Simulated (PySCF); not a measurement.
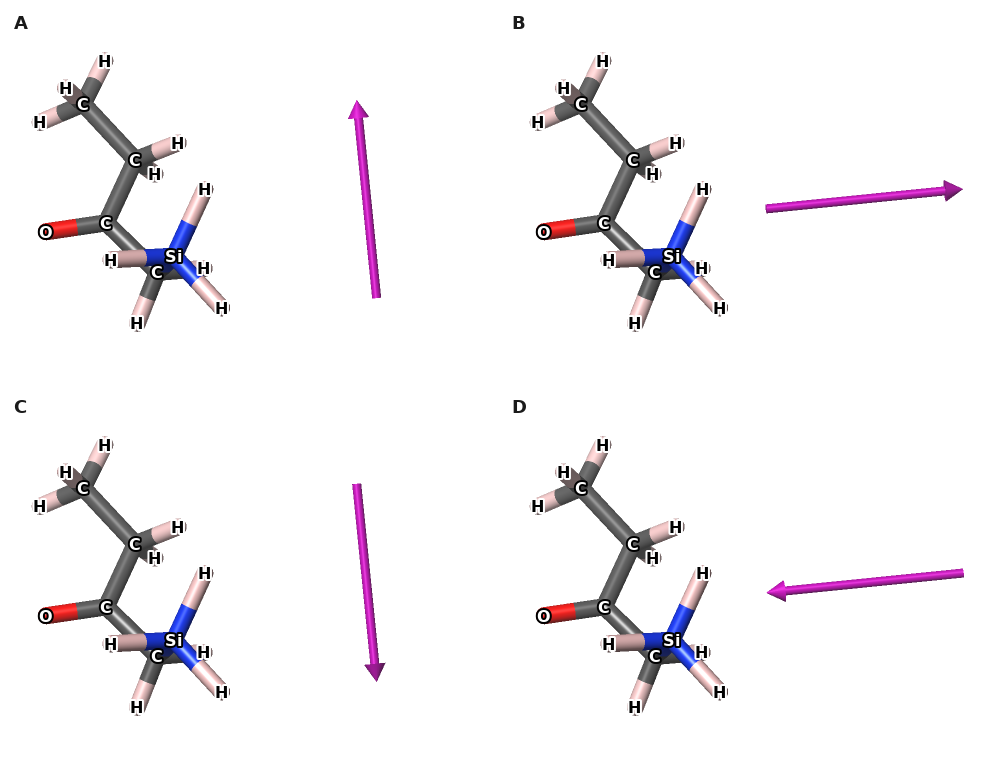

The same molecule four times, each with an arrow. Computed geometry: GFN2-xTB optimisation. No frequency run is at hand to confirm it as a minimum. Method: CAM-B3LYP/def2-SVPD, gas phase (PySCF 2.14.0).

> Which arrow points along the dipole moment, from the negative to the positive end?

B. The dipole moment is 2.93 D.

The geometry is semi-empirical. Around Si such bond lengths and angles can be off by a tenth of an ångström or more and by several degrees, and values that hang on the shape move with them.

Timing: the TDDFT CAM-B3LYP/def2-SVPD run behind this (16 atoms in its input) needed 70 s of wall time on one thread of Intel Xeon at 2.7 GHz, with a peak memory of 0.94 GiB. The host was shared with other jobs.
